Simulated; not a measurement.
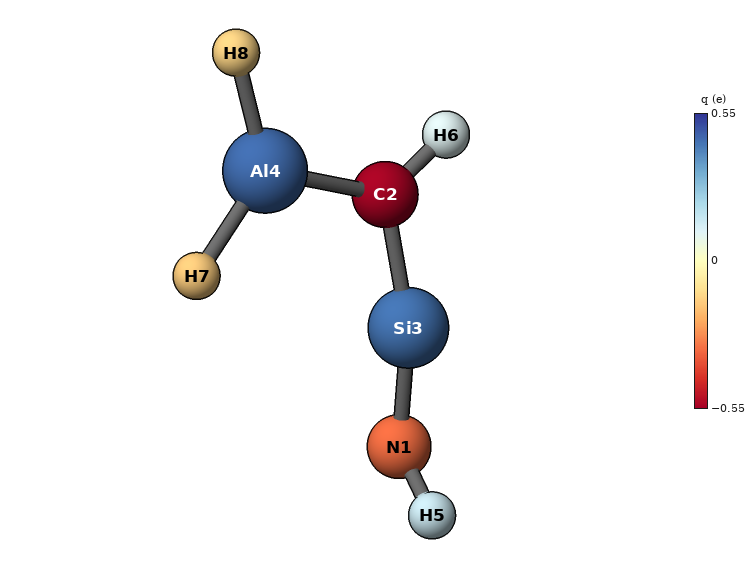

Atoms are coloured by their Mulliken charges. The geometry was computed by an optimisation with PBE-D4/def2-SVP. No frequency run is at hand to confirm it as a minimum. Method: RKS PBE-D4/def2-SVP.

List the Mulliken charges.

| atom | value (e) |
| --- | --- |
| N1 | −0.33 |
| C2 | −0.53 |
| Si3 | 0.44 |
| Al4 | 0.45 |
| H5 | 0.15 |
| H6 | 0.10 |
| H7 | −0.15 |
| H8 | −0.13 |

Mulliken values depend strongly on the basis set and can even reverse the polarity of a bond.

Run time: the run behind this (8 atoms in its input) needed 8.5 s of wall time on 2 threads of AMD EPYC 9R45. The host was shared with other jobs. The program was a development build.
